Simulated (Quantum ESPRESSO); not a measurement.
# The band structure of 1T-HfTe₂, 1 layer

1T-HfTe₂, 1 layer, a = 3.987 Å in the plane. These bands were computed with PBE in Quantum ESPRESSO. Dots are the computed points. Zero is the Fermi level.

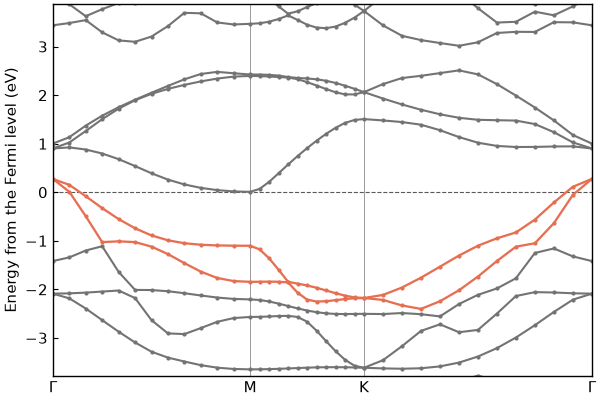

There is no gap: two bands pass through the Fermi level on the path. The lowest of them runs from −2.40 eV between K and Γ (about 25 % of the way from K) to 0.27 eV at Γ. Another, higher up, runs from −2.18 eV at K to 0.27 eV at Γ. Spin–orbit coupling is left out.

Measured cost of this study's runs, whether or not they are used above (Quantum ESPRESSO's pw.x, PBE, HfTe2, 3 atoms, cutoff 40 Ry), all on 4 MPI ranks of Arm Neoverse V1, shared host:

| run | k-mesh | wall time |
| --- | --- | --- |
| SCF | 12×12×1 | 25 s |
| bands at fixed density | – | 18 s |

Each time is that of one step. Some steps read the files of earlier runs, which need not all be listed here.

[This study's Quantum ESPRESSO runs used version 7.5.]
